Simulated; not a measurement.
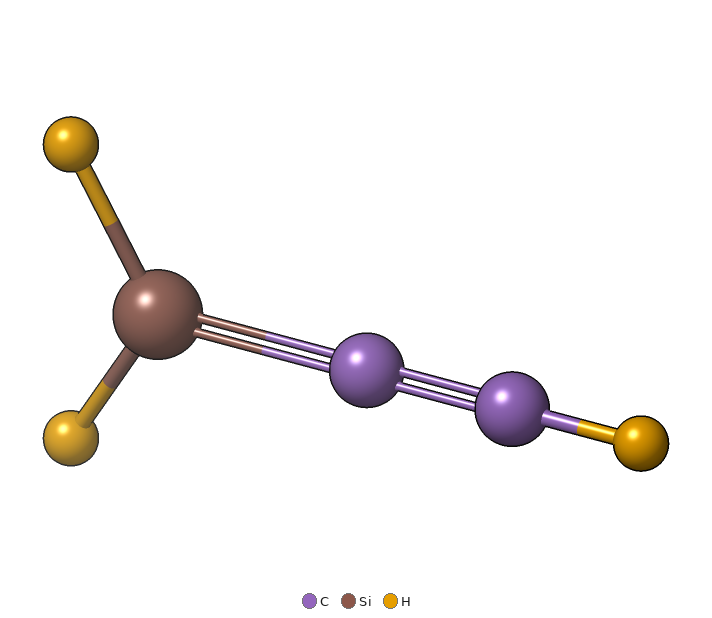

Charge +1, singlet. The geometry was computed by an optimisation with PBE0-D4/def2-TZVP. No frequency run is at hand to confirm it as a minimum. Level of theory: RKS PBE0-D4/def2-TZVPP.

### Estimate the HOMO–LUMO gap.

5.10 eV.

### Estimate the HOMO energy (Kohn–Sham orbital).

−14.53 eV.

The PBE0-D4/def2-TZVPP run behind this (6 atoms in its input) took 1.5 s of wall time on 2 threads of Arm Neoverse V1. The host was shared, and the program was a development build.
